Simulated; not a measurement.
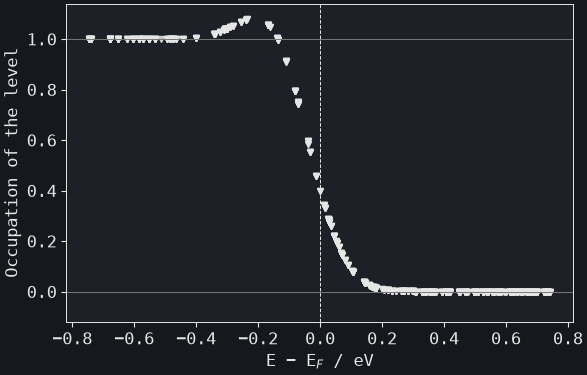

Occupations of the one-electron levels of the k mesh against their energy, from a run on ThH$_{2}$, space group I4/mmm, 3 atoms in the cell, with the program.

Question: Which smearing scheme was used (Fermi-Dirac, Gaussian, Methfessel-Paxton or cold), and about what width?

Answer: cold (Marzari-Vanderbilt) smearing with a width of 0.15 eV. The occupations overshoot 1 below the Fermi level (up to 1.08) but never turn negative, and they are not symmetric about it.

The run behind this (3 atoms in its input) took 27 s on 4 threads of Arm Neoverse V2, with a peak memory of 1 GiB. The host was shared, and the program was a development build.
